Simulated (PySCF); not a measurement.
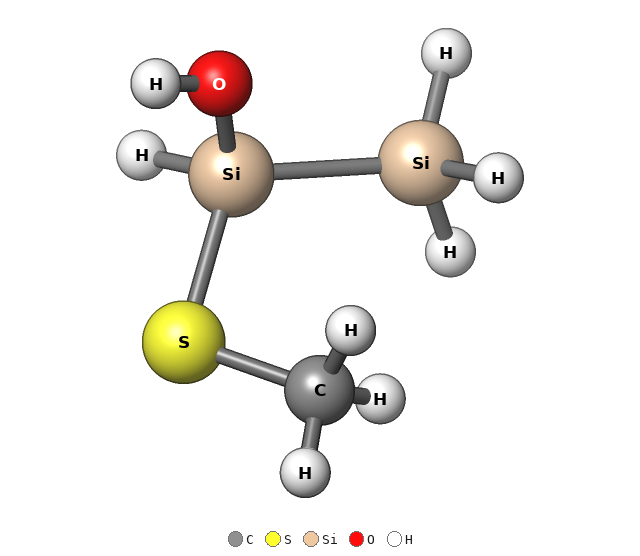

A ball-and-stick model of a molecule. Every bond is drawn as one stick, whatever its order.

Geometry: an image of a reaction path computed with GFN2-xTB, not a minimum.

Question: What is the molecular formula?

Answer: CH₈OSSi₂, 13 atoms: 1 carbon, 8 hydrogen, 1 oxygen, 1 sulfur and 2 silicon.

Question: How many bonds of each kind are drawn?

Answer: 4 Si–H, 3 C–H, 1 C–S, 1 S–Si, 1 O–Si, 1 Si–Si, 1 O–H.

Cost: the PBE0/pcSseg-1 NMR shielding run behind this (13 atoms in its input) needed 12 s on one thread of Arm Neoverse V1, with a peak memory of 0.73 GiB. The host was shared with other jobs, which can slow a run.
